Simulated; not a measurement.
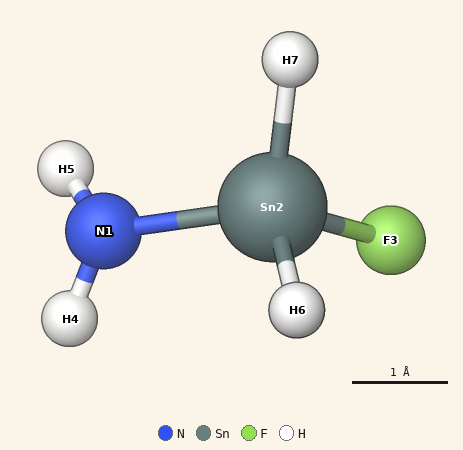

Fig. 1: The input geometry (ball-and-stick view, seen at a tilt; atoms are numbered from 1 in the order of the input). Sticks mark near contacts.

## Geometry relaxation, with input and output: SnNH4F (charge +1)

SnNH4F, charge +1, multiplicity 2, computed with HF/STO-3G, UHF.

The geometry was optimised with HF/STO-3G. Figures and captions count atoms from 1; the log counts them from 0 in places.

The program's output:
```
The last accepted step is kept in runs//last_step.txt (removed where the run ends without a failure and the disk answers)
Functional definition: HF
  name "HF"
  exchange = exact_x
  correlation = 0
595 factors; integrals over basis functions are off by at most 1.7e-5 eV
mean field evaluation 1: about -166454.4401 eV, gradient 1.6e1 eV
mean field evaluation 2: about -166454.4750 eV, gradient 1.6e1 eV
mean field evaluation 4: about -166457.8708 eV, gradient 1.7e0 eV
mean field evaluation 8: about -166457.9234 eV, gradient 3.9e-3 eV
mean field evaluation 16: about -166456.6923 eV, gradient 3.9e-1 eV
mean field -166457.91701365 eV, -6117.2156210230 hartree, gradient 1.6e-5 eV, S^2 0.768129; 0 other end points of the search recorded, 0 dependent functions left out
the calculation of the forces begins
reference -166457.91701365 eV, -6117.2156210230 hartree; 35, 34 occupied and 6, 7 virtual orbitals, 595 factors
relax step   1: F+E_penalty+E_count = -166457.91701365 eV  Δ(F+E_penalty+E_count) = +0.000e0 eV  max|allowed force component| = 4.013e0 eV/Å  Δτ_max = 0.0000 Å  (48 SCF iters, accepted)
these checks for a lower state are left out or cut short: starts, cluster_reference, orbital_swaps, neighbouring_geometries, increment
595 factors; integrals over basis functions are off by at most 1.2e-5 eV
mean field -166458.62426016 eV, -6117.2416118529 hartree, gradient 1.2e-5 eV, S^2 0.764611; 0 other end points of the search recorded, 0 dependent functions left out
the calculation of the forces begins
reference -166458.62426016 eV, -6117.2416118529 hartree; 35, 34 occupied and 6, 7 virtual orbitals, 595 factors
relax step   2: F+E_penalty+E_count = -166458.62426016 eV  Δ(F+E_penalty+E_count) = -7.072e-1 eV  max|allowed force component| = 2.396e0 eV/Å  Δτ_max = 0.1948 Å  (36 SCF iters, accepted)
these checks for a lower state are left out or cut short: starts, cluster_reference, orbital_swaps, neighbouring_geometries, increment
595 factors; integrals over basis functions are off by at most 1.5e-5 eV
mean field evaluation 32: about -166458.6731 eV, gradient 1.9e-1 eV
mean field -166458.67354335 eV, -6117.2434229766 hartree, gradient 2.3e-5 eV, S^2 0.762827; 0 other end points of the search recorded, 0 dependent functions left out
the calculation of the forces begins
reference -166458.67354335 eV, -6117.2434229766 hartree; 35, 34 occupied and 6, 7 virtual orbitals, 595 factors
relax step   3: F+E_penalty+E_count = -166458.67354335 eV  Δ(F+E_penalty+E_count) = -4.928e-2 eV  max|allowed force component| = 1.462e0 eV/Å  Δτ_max = 0.0940 Å  (38 SCF iters, accepted)
these checks for a lower state are left out or cut short: starts, cluster_reference, orbital_swaps, neighbouring_geometries, increment
595 factors; integrals over basis functions are off by at most 1.2e-5 eV
mean field -166458.73478051 eV, -6117.2456734010 hartree, gradient 2.7e-5 eV, S^2 0.762885; 0 other end points of the search recorded, 0 dependent functions left out
the calculation of the forces begins
reference -166458.73478051 eV, -6117.2456734010 hartree; 35, 34 occupied and 6, 7 virtual orbitals, 595 factors
relax step   4: F+E_penalty+E_count = -166458.73478051 eV  Δ(F+E_penalty+E_count) = -6.124e-2 eV  max|allowed force component| = 1.965e-1 eV/Å  Δτ_max = 0.0729 Å  (41 SCF iters, accepted)
these checks for a lower state are left out or cut short: starts, cluster_reference, orbital_swaps, neighbouring_geometries, increment
595 factors; integrals over basis functions are off by at most 1.2e-5 eV
mean field -166458.73774233 eV, -6117.2457822458 hartree, gradient 1.1e-5 eV, S^2 0.762699; 0 other end points of the search recorded, 0 dependent functions left out
the calculation of the forces begins
reference -166458.73774233 eV, -6117.2457822458 hartree; 35, 34 occupied and 6, 7 virtual orbitals, 595 factors
relax step   5: F+E_penalty+E_count = -166458.73774233 eV  Δ(F+E_penalty+E_count) = -2.962e-3 eV  max|allowed force component| = 4.516e-2 eV/Å  Δτ_max = 0.0115 Å  (33 SCF iters, accepted)
these checks for a lower state are left out or cut short: starts, cluster_reference, orbital_swaps, neighbouring_geometries, increment
595 factors; integrals over basis functions are off by at most 1.2e-5 eV
mean field -166458.73802717 eV, -6117.2457927135 hartree, gradient 1.1e-5 eV, S^2 0.762714; 0 other end points of the search recorded, 0 dependent functions left out
the calculation of the forces begins
reference -166458.73802717 eV, -6117.2457927135 hartree; 35, 34 occupied and 6, 7 virtual orbitals, 595 factors
relax step   6: F+E_penalty+E_count = -166458.73802717 eV  Δ(F+E_penalty+E_count) = -2.848e-4 eV  max|allowed force component| = 1.397e-2 eV/Å  Δτ_max = 0.0112 Å  (33 SCF iters, accepted)
these checks for a lower state are left out or cut short: starts, cluster_reference, orbital_swaps, neighbouring_geometries, increment
595 factors; integrals over basis functions are off by at most 1.2e-5 eV
mean field evaluation 64: about -166458.7381 eV, gradient 9.3e-6 eV
mean field -166458.73805972 eV, -6117.2457939095 hartree, gradient 1.1e-5 eV, S^2 0.762720; 0 other end points of the search recorded, 0 dependent functions left out
the calculation of the forces begins
reference -166458.73805972 eV, -6117.2457939095 hartree; 35, 34 occupied and 6, 7 virtual orbitals, 595 factors
relax step   7: F+E_penalty+E_count = -166458.73805972 eV  Δ(F+E_penalty+E_count) = -3.255e-5 eV  max|allowed force component| = 2.414e-3 eV/Å  Δτ_max = 0.0014 Å  (34 SCF iters, accepted)
```

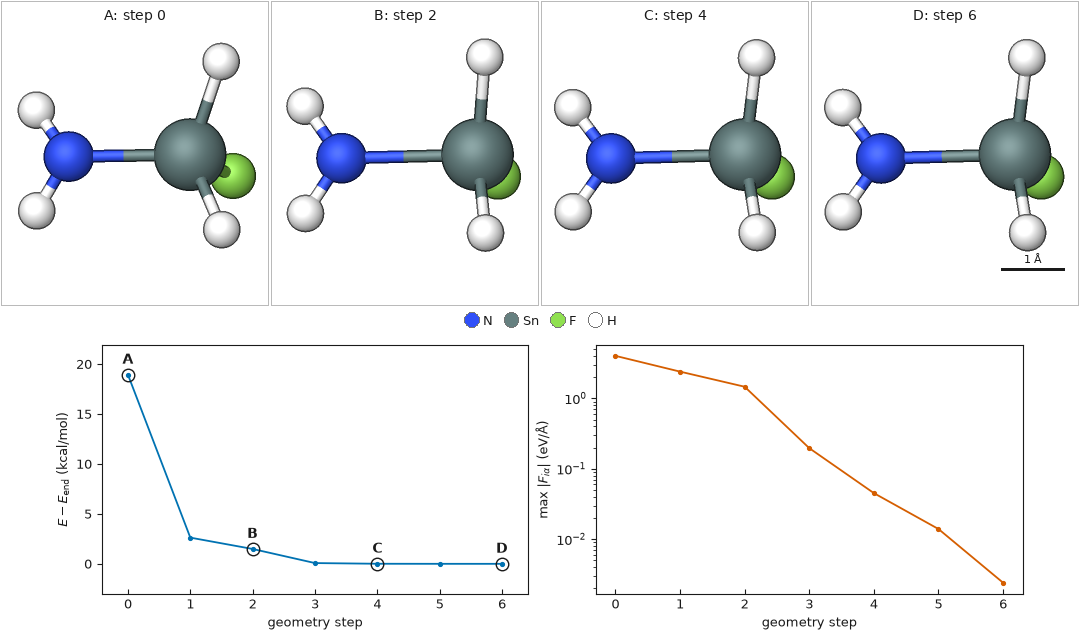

Fig. 2: Frames of the relaxation (ball-and-stick view, seen at a tilt) above the curves, on which the letters mark them (the first geometry is step 0 here and step 1 in the log).

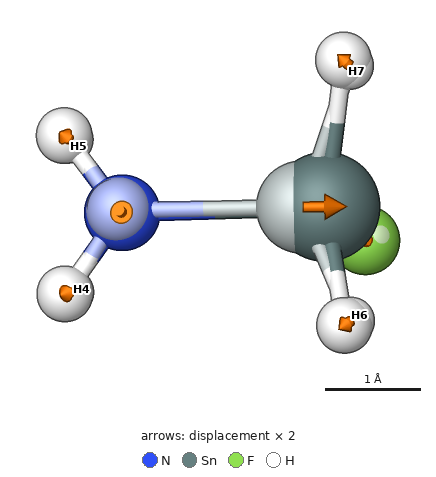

Fig. 3: Start (faint) and end (solid) with the displacements as orange arrows, magnified 2 times (ball-and-stick view, seen at a tilt). The two geometries are laid on each other by the best rigid fit. Over 6 geometry steps the energy falls by 18.9 kcal/mol. The largest force component goes from 4 to 0.0024 eV/Å. The largest move after the best rigid fit is that of Sn2, 0.24 Å. Largest moves by element: Sn 0.24 Å, N 0.16 Å, H 0.09 Å, F 0.06 Å. Among the contacts that change: N1–Sn2 1.941 → 2.156 Å, N1–H4 1.016 → 1.049 Å, Sn2–F3 1.892 → 1.871 Å, Sn2–H6 1.632 → 1.627 Å. Among the angles that change: N1–Sn2–F3 107.7° → 95.5°, N1–Sn2–H6 109.6° → 100.5°, H6–Sn2–H7 114.0° → 122.2°. (Atoms are counted from 1 in the order of the input.)

```
595 factors; integrals over basis functions are off by at most 1.2e-5 eV
mean field -166458.73805972 eV, -6117.2457939095 hartree, gradient 1.1e-5 eV, S^2 0.762720; 1 other end points of the search recorded, 0 dependent functions left out
the calculation of the forces begins
reference -166458.73805972 eV, -6117.2457939095 hartree; 35, 34 occupied and 6, 7 virtual orbitals, 595 factors
Total energy: -166458.73805972 eV, -6117.2457939095 hartree
Atom 0 at    -0.704411     0.230800    -0.899513 Å, force     0.000175     0.000776    -0.000261 eV/Å
Atom 1 at     0.657056    -0.109856     0.737124 Å, force     0.001237     0.000155     0.001215 eV/Å
Atom 2 at     0.063031    -1.845460     1.105402 Å, force    -0.000850    -0.002414     0.000486 eV/Å
Atom 3 at    -1.671600     0.628640    -0.822021 Å, force    -0.001606     0.000116    -0.000721 eV/Å
Atom 4 at    -0.522886     0.005034    -1.907389 Å, force    -0.000711    -0.000375    -0.001580 eV/Å
Atom 5 at     0.157205     1.033954     1.780042 Å, force    -0.000141     0.001424     0.001388 eV/Å
Atom 6 at     2.082904    -0.011211    -0.039445 Å, force     0.001895     0.000318    -0.000527 eV/Å
Dipole moment:    -0.495302     0.583846    -0.859598 e Å
```

Trajectory as extended XYZ (Å, eV, eV/Å), 7 frames, from step=1 to step=7:
```
7
Properties=species:S:1:pos:R:3:forces:R:3 step=1 energy=-166457.91701
N    -0.6548    0.3779   -0.9315   -0.9830  -0.3340  -0.8479
Sn    0.5166   -0.0518    0.5551    3.4250  -0.6740   4.0126
F     0.1016   -1.8082    1.1248   -0.4436   0.0423  -0.4940
H    -1.6476    0.5474   -0.7966   -1.7557   0.8435  -0.0094
H    -0.5391   -0.0544   -1.8438    0.2601  -0.2510  -1.9147
H     0.2169    0.9627    1.7976   -0.3734   0.2528  -0.2581
H     2.0677   -0.0418    0.0486   -0.1294   0.1203  -0.4884
7
Properties=species:S:1:pos:R:3:forces:R:3 step=2 energy=-166458.62426
N    -0.6931    0.2064   -0.8735   -1.8605   0.7420  -2.3963
Sn    0.6409   -0.0793    0.7025    0.5645  -0.8996   1.1141
F     0.0583   -1.8446    1.1000    0.2006   0.6410  -0.1560
H    -1.6837    0.6342   -0.8239    1.3367  -0.6236   0.1771
H    -0.5227    0.0039   -1.9207   -0.0425   0.1250   1.4800
H     0.1574    1.0340    1.8048    0.0573  -0.0774  -0.2576
H     2.1042   -0.0226   -0.0349   -0.2560   0.0926   0.0387
7
Properties=species:S:1:pos:R:3:forces:R:3 step=3 energy=-166458.67354
N    -0.6919    0.2451   -0.8944    0.1662  -0.2695   0.3299
Sn    0.6724   -0.1375    0.7693    0.1339   1.4623  -0.6984
F     0.0323   -1.8322    1.0653   -0.2676  -0.9477   0.2611
H    -1.6720    0.6189   -0.7791    0.3300  -0.1153  -0.4242
H    -0.4906   -0.0224   -1.8953   -0.3956   0.2787   0.2616
H     0.1372    1.0556    1.7591    0.1543  -0.2790   0.0048
H     2.0738    0.0045   -0.0707   -0.1212  -0.1296   0.2651
7
Properties=species:S:1:pos:R:3:forces:R:3 step=4 energy=-166458.73478
N    -0.7107    0.2280   -0.9046   -0.0919   0.0469  -0.1244
Sn    0.6475   -0.1145    0.7298    0.1541   0.1234   0.0922
F     0.0762   -1.8486    1.1211   -0.0644  -0.1044  -0.0082
H    -1.6765    0.6392   -0.8220    0.1892  -0.1060  -0.0915
H    -0.5180    0.0103   -1.9165   -0.1155   0.0594   0.1965
H     0.1608    1.0301    1.7809   -0.0263  -0.0148  -0.0412
H     2.0820   -0.0126   -0.0344   -0.0452  -0.0046  -0.0233
7
Properties=species:S:1:pos:R:3:forces:R:3 step=5 energy=-166458.73774
N    -0.7036    0.2301   -0.8982   -0.0408   0.0033  -0.0452
Sn    0.6554   -0.1146    0.7381    0.0124   0.0212   0.0009
F     0.0682   -1.8507    1.1139   -0.0064  -0.0030  -0.0051
H    -1.6690    0.6328   -0.8245   -0.0078   0.0043   0.0340
H    -0.5228    0.0105   -1.9075    0.0308  -0.0166  -0.0026
H     0.1549    1.0338    1.7748   -0.0050   0.0013   0.0192
H     2.0781   -0.0100   -0.0423    0.0169  -0.0105  -0.0014
7
Properties=species:S:1:pos:R:3:forces:R:3 step=6 energy=-166458.73803
N    -0.7046    0.2295   -0.8990    0.0074   0.0114   0.0013
Sn    0.6571   -0.1098    0.7371   -0.0061  -0.0140   0.0015
F     0.0631   -1.8454    1.1054    0.0006  -0.0034   0.0026
H    -1.6709    0.6293   -0.8214   -0.0071  -0.0027  -0.0045
H    -0.5219    0.0056   -1.9070   -0.0058  -0.0034  -0.0057
H     0.1567    1.0337    1.7791   -0.0026   0.0104   0.0099
H     2.0819   -0.0112   -0.0400    0.0136   0.0017  -0.0053
7
Properties=species:S:1:pos:R:3:forces:R:3 step=7 energy=-166458.73806
N    -0.7044    0.2308   -0.8995    0.0002   0.0008  -0.0003
Sn    0.6571   -0.1099    0.7371    0.0012   0.0002   0.0012
F     0.0630   -1.8455    1.1054   -0.0008  -0.0024   0.0005
H    -1.6716    0.6286   -0.8220   -0.0016   0.0001  -0.0007
H    -0.5229    0.0050   -1.9074   -0.0007  -0.0004  -0.0016
H     0.1572    1.0340    1.7800   -0.0001   0.0014   0.0014
H     2.0829   -0.0112   -0.0394    0.0019   0.0003  -0.0005
```

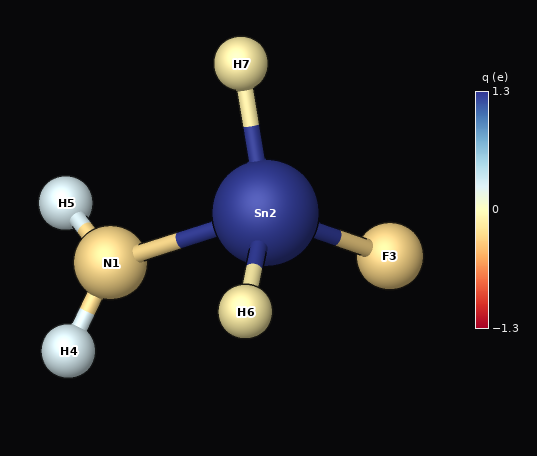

Fig. 4: Mulliken charges, as the colour of each atom (ball-and-stick view, seen at a tilt; atoms are numbered from 1 in the order of the input; Mulliken charges depend strongly on the basis). By element: N −0.28, Sn +1.26, F −0.29 and H −0.12 to +0.28 e.

This output came from the following input.

Input:
```yaml
crystal:
  periodic: [false, false, false]
  atoms:
    - {symbol: N, position_ang: [-0.654788, 0.377891, -0.931452]}
    - {symbol: Sn, position_ang: [0.516558, -0.051803, 0.555109]}
    - {symbol: F, position_ang: [0.101555, -1.808157, 1.124788]}
    - {symbol: H, position_ang: [-1.647626, 0.547390, -0.796641]}
    - {symbol: H, position_ang: [-0.539052, -0.054383, -1.843787]}
    - {symbol: H, position_ang: [0.216921, 0.962733, 1.797586]}
    - {symbol: H, position_ang: [2.067731, -0.041771, 0.048597]}
basis:
  gaussian: {orbitals: STO-3G}
total_charge: 1
magnetization: {spin_polarized: true, initial_magnetization: 1}
hamiltonian: {xc: hf}
relax: {}
```

Launched with:
```bash
dft run molecule.yaml --threads 1 --pin off --max-ram 3480MiB --events-out events.jsonl --progress --plain --runs-dir runs
```

Summary:

| quantity | value |
| --- | --- |
| outcome | converged |
| total energy | −6117.245794 hartree |
| basis functions | 41 |
| largest force | 0.003 eV/Å |
| ⟨S²⟩ | 0.763 |
| SCF solution under orbital rotations | stable |
| hardware | 1 thread of Arm Neoverse V1, 24 GiB of memory available, shared host |
| wall time | 13 s |
| peak memory | 0.13 GiB |
